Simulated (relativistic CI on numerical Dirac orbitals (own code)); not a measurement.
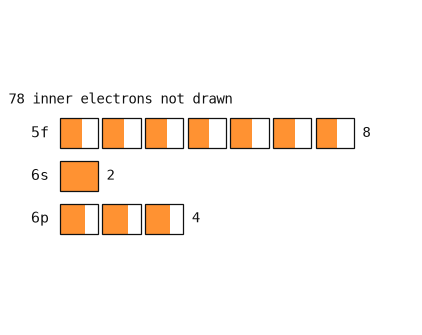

**Figure 1.** The outer shells of the leading configuration of the lowest level: a box for each of the 2l + 1 orbitals, shaded by the share of the shell that is filled, with the electron count at the right.

Rg¹⁹⁺: relativistic CI calculation

- system: Rg¹⁹⁺.
- method: Dirac-Coulomb-Breit CI, KLI orbitals of one mean potential, model QED (radiative potential, 1s self-energy scaled to tabulated hydrogen-like ionisation energies) (relativistic CI on numerical Dirac orbitals, in-house)

Input file:
```
atom Rg  Z=111  charge=19  electrons=92
nucleus A=282  rms_radius_fm=6.0522
hamiltonian dirac-coulomb  breit=on  qed=on  c_scale=1
orbitals kli  potential=mean
slater_scale 1
correlation none
mixing on
configurations
  [Rn] 5f6
  [Xe] 4f14 5d10 5f8 6p6
  [Xe] 4f14 5d10 5f7 6s 6p6
  [Xe] 4f14 5d10 5f8 6s2 6p4
  [Xe] 4f14 5d10 5f8 6s 6p5
  [Rn] 5f5 7s
  [Rn] 5f4 7s2
  [Rn] 5f5 8s
end
```

The program writes its results to a structured record and prints no log; tables and figures of this report are taken from that record.

The lowest 30 levels:

| Configuration | Level | E (cm⁻¹) | LS purity (%) | Landé g | Lifetime (s; – stable or not computed) |
| --- | --- | --- | --- | --- | --- |
| 5f⁸ 6s² 6p⁴ | [(5f₇/₂)² (6p₃/₂)²] J = 8 | 0 | 36 | 1.342 | – |
| 5f⁸ 6s² 6p⁴ | [(5f₇/₂)² (6p₃/₂)²] J = 6 | 6,595 | 28 | 1.327 | 6.2×10⁴ |
| 5f⁸ 6s² 6p⁴ | [(5f₇/₂)² (6p₃/₂)²] J = 7 | 9,558 | 31 | 1.323 | 1.3×10⁰ |
| 5f⁸ 6s² 6p⁴ | [(5f₇/₂)² (6p₃/₂)²] J = 6 | 13,760 | 25 | 1.336 | 3.2×10⁰ |
| 5f⁸ 6s² 6p⁴ | [(5f₇/₂)² (6p₃/₂)²] J = 4 | 15,560 | 23 | 1.325 | 2.0×10⁴ |
| 5f⁸ 6s² 6p⁴ | [(5f₇/₂)² (6p₃/₂)²] J = 5 | 19,230 | 25 | 1.340 | 7.2×10⁻¹ |
| 5f⁸ 6s² 6p⁴ | [(5f₇/₂)² (6p₃/₂)²] J = 3 | 22,510 | 18 | 1.344 | 8.9×10⁻¹ |
| 5f⁸ 6s² 6p⁴ | [(5f₇/₂)² (6p₃/₂)²] J = 5 | 23,930 | 24 | 1.310 | 1.3×10⁻¹ |
| 5f⁸ 6s² 6p⁴ | [(5f₇/₂)² (6p₃/₂)²] J = 4 | 26,720 | 16 | 1.292 | 2.3×10⁰ |
| 5f⁸ 6s² 6p⁴ | [(5f₇/₂)² (6p₃/₂)²] J = 2 | 29,870 | 15 | 1.387 | 5.7×10⁻¹ |
| 5f⁸ 6s² 6p⁴ | [(5f₇/₂)² (6p₃/₂)²] J = 4 | 33,710 | 16 | 1.290 | 3.4×10⁻² |
| 5f⁸ 6s² 6p⁴ | [(5f₅/₂)⁵ (5f₇/₂)³ (6p₃/₂)²] J = 7 | 34,310 | 29 | 1.370 | 7.0×10⁻⁴ |
| 5f⁸ 6s² 6p⁴ | [(5f₇/₂)² (6p₃/₂)²] J = 2 | 37,120 | 14 | 1.275 | 1.7×10⁻¹ |
| 5f⁸ 6s² 6p⁴ | [(5f₇/₂)² (6p₃/₂)²] J = 3 | 37,900 | 15 | 1.504 | 3.2×10⁻² |
| 5f⁸ 6s² 6p⁴ | [(5f₇/₂)² (6p₃/₂)²] J = 1 | 41,560 | 20 | 1.766 | 1.9×10⁻¹ |
| 5f⁸ 6s² 6p⁴ | J = 6 (even, mixed) | 43,880 | 21 | 1.304 | 1.6×10⁻³ |
| 5f⁸ 6s² 6p⁴ | [(5f₅/₂)⁵ (5f₇/₂)³ (6p₃/₂)²] J = 5 | 44,540 | 20 | 1.351 | 4.5×10⁻⁴ |
| 5f⁸ 6s² 6p⁴ | J = 8 (even, mixed) | 47,620 | 20 | 1.204 | 3.6×10⁻⁴ |
| 5f⁸ 6s² 6p⁴ | [(5f₇/₂)² (6p₃/₂)²] J = 0 | 47,980 | 42 | – | 1.4×10¹ |
| 5f⁸ 6s² 6p⁴ | J = 4 (even, mixed) | 48,330 | 21 | 1.360 | 4.9×10⁻³ |
| 5f⁸ 6s² 6p⁴ | J = 2 (even, mixed) | 49,600 | 13 | 1.804 | 1.1×10⁻² |
| 5f⁸ 6s² 6p⁴ | J = 6 (even, mixed) | 50,120 | 16 | 1.277 | 8.0×10⁻⁴ |
| 5f⁸ 6s² 6p⁴ | [(5f₅/₂)⁵ (5f₇/₂)³ (6p₃/₂)²] J = 5 | 53,260 | 20 | 1.370 | 4.8×10⁻⁴ |
| 5f⁸ 6s² 6p⁴ | [(5f₅/₂)⁵ (5f₇/₂)³ (6p₃/₂)²] J = 3 | 53,280 | 14 | 1.313 | 4.3×10⁻⁴ |
| 5f⁸ 6s² 6p⁴ | [(5f₅/₂)⁵ (5f₇/₂)³ (6p₃/₂)²] J = 7 | 55,130 | 19 | 1.189 | 3.0×10⁻⁴ |
| 5f⁸ 6s² 6p⁴ | [(5f₅/₂)⁵ (5f₇/₂)³ (6p₃/₂)²] J = 4 | 55,710 | 11 | 1.330 | 5.1×10⁻⁴ |
| 5f⁸ 6s² 6p⁴ | [(5f₅/₂)⁵ (5f₇/₂)³ (6p₃/₂)²] J = 6 | 56,450 | 21 | 1.209 | 2.9×10⁻⁴ |
| 5f⁸ 6s² 6p⁴ | [(5f₅/₂)⁵ (5f₇/₂)³ (6p₃/₂)²] J = 2 | 57,990 | 14 | 1.273 | 5.7×10⁻⁴ |
| 5f⁸ 6s² 6p⁴ | [(5f₅/₂)⁵ (5f₇/₂)³ (6p₃/₂)²] J = 5 | 59,810 | 12 | 1.130 | 4.0×10⁻⁴ |
| 5f⁸ 6s² 6p⁴ | [(5f₅/₂)⁵ (5f₇/₂)³ (6p₃/₂)²] J = 6 | 61,780 | 11 | 1.212 | 4.0×10⁻⁴ |

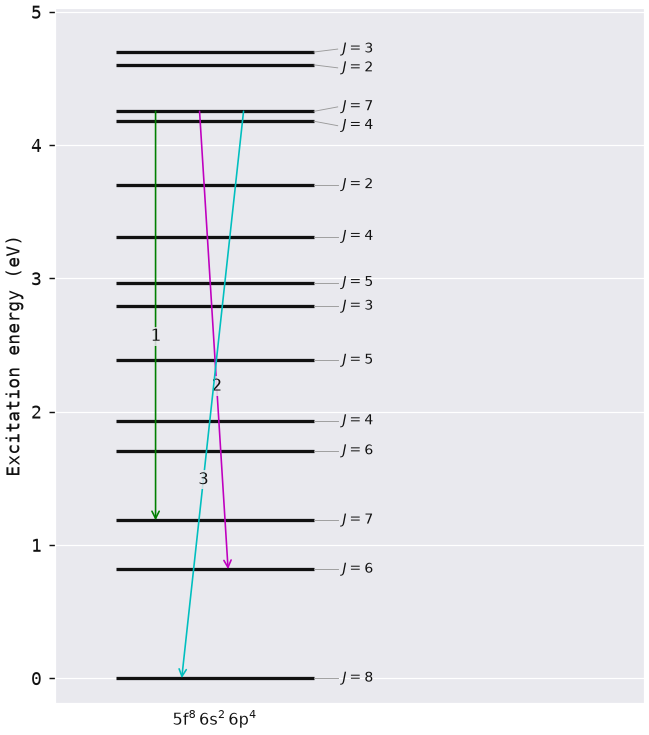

**Figure 2.** Levels of Rg¹⁹⁺ (roentgenium, Z = 111) with 3 numbered transitions. Rates are at computed energies.

| No. | Upper | Lower | Type | λ (vacuum) | A (s⁻¹) |
| --- | --- | --- | --- | --- | --- |
| 1 | 5f⁸ 6s² 6p⁴ [(5f₅/₂)⁵ (5f₇/₂)³ (6p₃/₂)²] J = 7 | 5f⁸ 6s² 6p⁴ [(5f₇/₂)² (6p₃/₂)²] J = 7 | M1 | 404.1 nm | 90 |
| 2 | 5f⁸ 6s² 6p⁴ [(5f₅/₂)⁵ (5f₇/₂)³ (6p₃/₂)²] J = 7 | 5f⁸ 6s² 6p⁴ [(5f₇/₂)² (6p₃/₂)²] J = 6 | M1 | 360.9 nm | 270 |
| 3 | 5f⁸ 6s² 6p⁴ [(5f₅/₂)⁵ (5f₇/₂)³ (6p₃/₂)²] J = 7 | 5f⁸ 6s² 6p⁴ [(5f₇/₂)² (6p₃/₂)²] J = 8 | M1 | 291.5 nm | 1000 |

Line 3 has the largest rate; it falls in the ultraviolet region.

Key numbers:

```tsv
quantity	value
outcome	converged
lowest level	5f⁸ 6s² 6p⁴ [(5f₇/₂)² (6p₃/₂)²] J = 8
first excited level	5f⁸ 6s² 6p⁴ [(5f₇/₂)² (6p₃/₂)²] J = 6, 6,595 cm⁻¹
levels computed	9742
SCF iterations	11
hardware	1 CPU thread, shared host
wall time	29 s
```

Remarks:

Caveats: only a limited list of configurations is included, so lower levels can be missing; first configuration taken from a lighter isoelectronic ion.
